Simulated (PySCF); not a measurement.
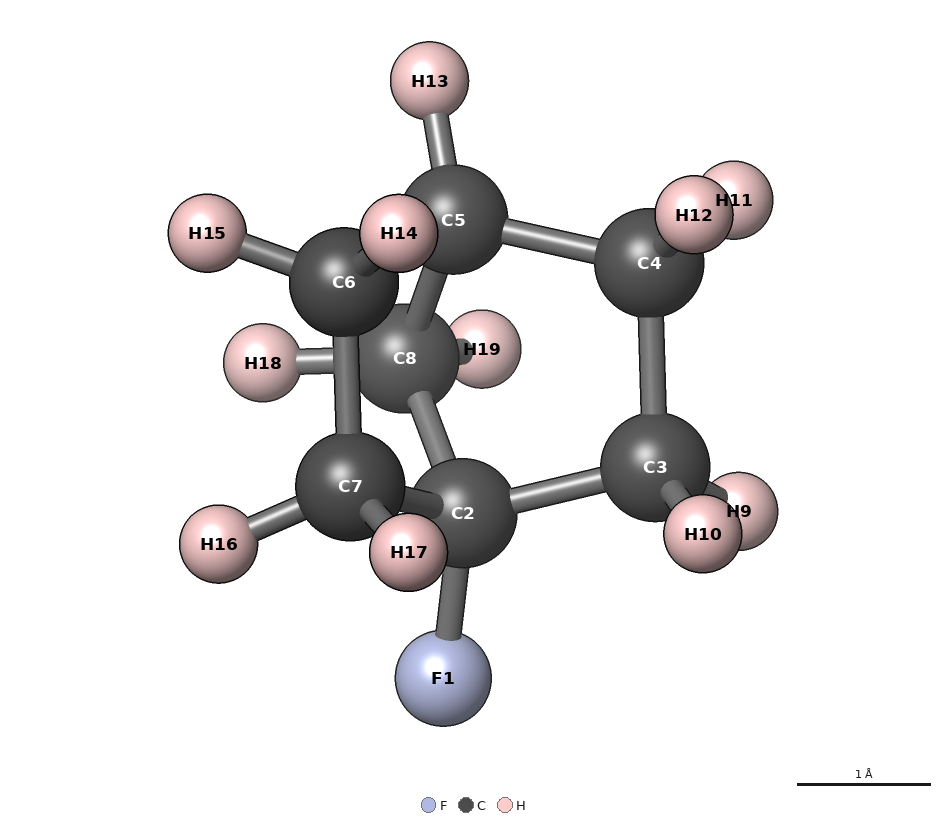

The computed structure is the end point of a PBE0-D3(BJ)/def2-SVP optimisation. No frequency run is at hand to confirm it as a minimum.

How are the neighbours of atom 5 arranged?

Answer. C5 has 4 neighbours (C4 at 1.54, C6 at 1.54, C8 at 1.53, H13 at 1.10 Å); the arrangement is tetrahedral.

Describe the coordination of atom 2.

Answer. C2 has 4 neighbours (F1 at 1.37, C3 at 1.53, C7 at 1.53, C8 at 1.53 Å); the arrangement is tetrahedral.

What is the geometry at C3?

Answer. C3 has 4 neighbours (C2 at 1.53, C4 at 1.55, H9 at 1.10, H10 at 1.10 Å); the arrangement is tetrahedral.

What is the geometry at C4?

Answer. C4 has 4 neighbours (C3 at 1.55, C5 at 1.54, H11 at 1.10, H12 at 1.10 Å); the arrangement is tetrahedral.

What is the dihedral angle C7–C2–C8–C5?

Answer. 57° in size, that is gauche.

The PBE0-D3(BJ)/def2-SVP geometry optimisation behind this (19 atoms in its input) took 45 s of wall time on one thread (processor not recorded).
